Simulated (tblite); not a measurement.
# Optimise calculation, with input and output: C$_{2}$H$_{10}$GaN

System: C$_{2}$H$_{10}$GaN (Ga(NHMe2)H3).
Method: GFN2-xTB, R-SCC (tblite 0.8.0).

The run did not end well. The geometry comes from this level: GFN1-xTB.

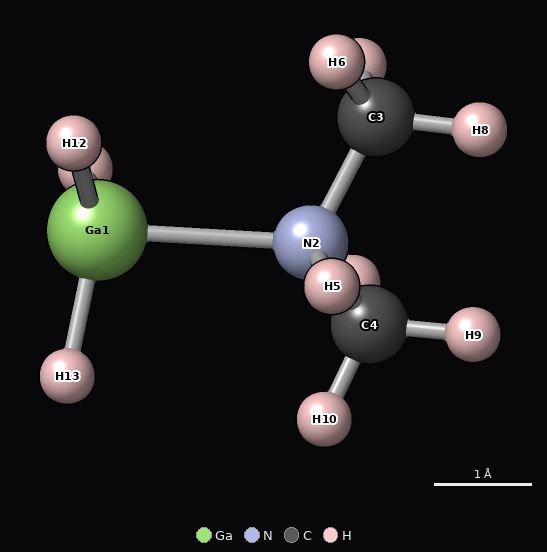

The input geometry (ball-and-stick view, seen at a tilt; atoms are numbered from 1 in the order of the input). Sticks mark near contacts. Bond lengths as drawn: C–H 1.09 Å, C–N 1.47 Å, Ga–H 1.55 Å, Ga–N 2.23 Å and H–N 1.02 Å.

The input (script.py):
```python
# GFN2-xTB geometry optimisation
import json
import numpy as np
from tblite.interface import Calculator
from tblite.interface import symbols_to_numbers
from scipy.optimize import minimize

symbols = list(map(str, np.loadtxt("input.xyz", skiprows=2, usecols=0, dtype=str, ndmin=1)))
numbers = np.array(symbols_to_numbers(symbols))
positions = np.loadtxt("input.xyz", skiprows=2, usecols=(1, 2, 3), ndmin=2) / 0.52917721

calculator = Calculator("GFN2-xTB", numbers, positions, charge=0, uhf=0)
calculator.set("verbosity", 0)
calculator.set("accuracy", 0.01)
last, frames, energies, grads = [None], [], [], []

def fun(x):
    calculator.update(x.reshape(-1, 3))
    last[0] = calculator.singlepoint(last[0])
    return float(last[0].get('energy')), last[0].get('gradient').ravel()

def show(x):
    e, g = fun(x)
    frames.append(x.reshape(-1, 3).tolist())
    energies.append(e)
    grads.append(g.reshape(-1, 3).tolist())
    print(f"{len(energies) - 1:4d} {e:16.9f} {np.abs(g).max():12.3e} {np.linalg.norm(g):12.3e}")

print("step      energy/Eh       max grad     grad norm")
show(positions.ravel())
opt = minimize(fun, positions.ravel(), jac=True, method="BFGS", callback=show, options={"gtol": 3e-05, "maxiter": 500})
print("converged:", opt.success, "-", opt.message)
fun(opt.x)
result = last[0]
final = opt.x.reshape(-1, 3)
print("final geometry (angstrom)")
for s, p in zip(symbols, final * 0.529177210903):
    print(f"{s:<2} {p[0]:12.6f} {p[1]:12.6f} {p[2]:12.6f}")
print(f"total energy: {result.get('energy'):.8f} Eh")
eps = np.atleast_2d(result.get("orbital-energies")) * 27.211386
occ = np.atleast_2d(result.get("orbital-occupations"))
filled = occ.sum(axis=0) if eps.shape[0] == 1 else occ[0]
homo = np.nonzero(filled > 0.5)[0].max()
print(f"HOMO {eps[0, homo]:.4f} eV")
if homo + 1 < eps.shape[1]:
    print(f"LUMO {eps[0, homo + 1]:.4f} eV, gap {eps[0, homo + 1] - eps[0, homo]:.4f} eV")
mu = result.get("dipole") * 2.541746
print(f"dipole: {np.linalg.norm(mu):.4f} D, components " + " ".join(f"{c:.4f}" for c in mu))
q = result.get("charges")
print("Charges:", " ".join(f"{s}{i + 1}={c:+.4f}" for i, (s, c) in enumerate(zip(symbols, q))))
out = {k: np.asarray(result.get(k)).tolist() for k in ("energy", "gradient", "charges", "dipole", "orbital-energies", "orbital-occupations")}
out.update(symbols=symbols, positions=(positions * 0.529177210903).tolist(), final=final.tolist(), frames=frames, step_energies=energies, grads=grads, success=bool(opt.success))
json.dump(out, open("results.json", "w"))
```

File input.xyz:
```
14
start geometry
Ga     0.158270     0.313680    -1.961520
N      0.155090     0.287480     0.264130
C      0.941440    -0.804900     0.856150
C     -1.190450     0.321850     0.856300
H      0.609230     1.147870     0.569470
H      1.957210    -0.753000     0.463400
H      0.499990    -1.762870     0.581980
H      0.967950    -0.715290     1.946080
H     -1.131290     0.402560     1.945700
H     -1.722650     1.185940     0.457240
H     -1.730400    -0.586460     0.589310
H      1.695690     0.312510    -2.182470
H     -0.596360     1.657160    -2.162390
H     -0.613720    -1.006520    -2.223360
```

Run as:
```bash
python script.py
```

Log:
```
step      energy/Eh       max grad     grad norm
   0    -13.487056919    9.997e-03    1.596e-02
   1    -13.487271992    9.515e-03    1.225e-02
   2    -13.487618104    8.152e-03    1.203e-02
   3    -13.488081481    8.112e-03    1.756e-02
   4    -13.488402675    7.406e-03    1.654e-02
   5    -13.488685632    3.396e-03    9.209e-03
   6    -13.488776926    2.393e-03    6.105e-03
   7    -13.488841899    2.182e-03    6.422e-03
   8    -13.488913465    2.591e-03    7.215e-03
   9    -13.489003552    2.641e-03    7.173e-03
  10    -13.489098830    2.254e-03    6.322e-03
tblite.exceptions.TBLiteRuntimeError: SCF not converged in 250 cycles
```

Outcome:

```tsv
quantity	value
outcome	not converged
hardware	1 thread of Intel Xeon @ 2.50GHz (Skylake/Cascade Lake), 189 GiB of memory available, shared host
wall time	3.3 s
peak memory	0.081 GiB
```

Diagnosis:

The run did not converge. Its last values are not results.
